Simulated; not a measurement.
# Structure: Honeycomb ZnO bilayer

Honeycomb ZnO bilayer; a = 3.333 Å in the plane. Cell and atoms were relaxed with PBE with D3(BJ) dispersion.

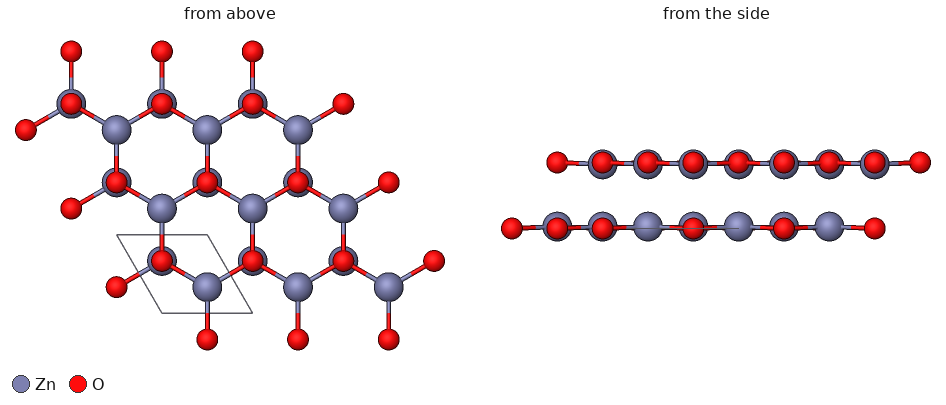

Two layers lie on one another. The gap between them, from the highest nuclei of one to the lowest of the next, measures 2.29 Å, and no bonds cross it. The closest atoms on its two sides are 2.35 Å apart. Each Zn has three O neighbours, 1.93 Å away, in a flat triangle.

Run time: 2.2 min on 2 threads of Arm Neoverse N1, shared host (cell relaxation, PBE-D3(BJ), ZnO, 4 atoms, k-mesh 12×12×1, cutoff 420 eV).
